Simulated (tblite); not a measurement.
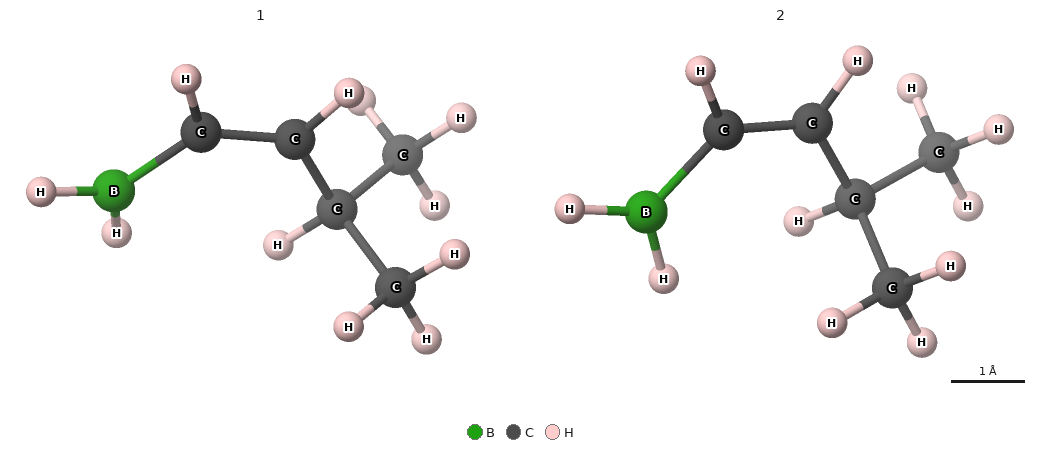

Two geometries of C5H11B, drawn at one scale. One is the start of a relaxation, the other its converged end. Style: ball-and-stick. Shown at a tilt.

All numbers below come from tblite 0.8.0, GFN2-xTB geometry optimisation, gas phase. 

Q: Which geometry has the lower energy?

A: Structure 1 is the relaxed one. An H atom moves most after the best rigid fit: 0.94 Å. Largest moves by element: H 0.94 Å, B 0.45 Å, C 0.33 Å. Some distances before and after: C–C 1.531 → 1.495 Å, B–C 1.571 → 1.538 Å, C–H 1.116 → 1.088 Å, B–H 1.187 → 1.170 Å. Bond angles that change, for instance: C–C–H 117.7° → 113.4°, C–C–C 124.0° → 126.8°, C–C–H 117.6° → 115.1°. Groups turn about C–C by about 30°. Over 129 geometry steps the energy falls by 14.7 kJ/mol. The run took 1 s on 1 thread of Arm Neoverse N1 (shared host).
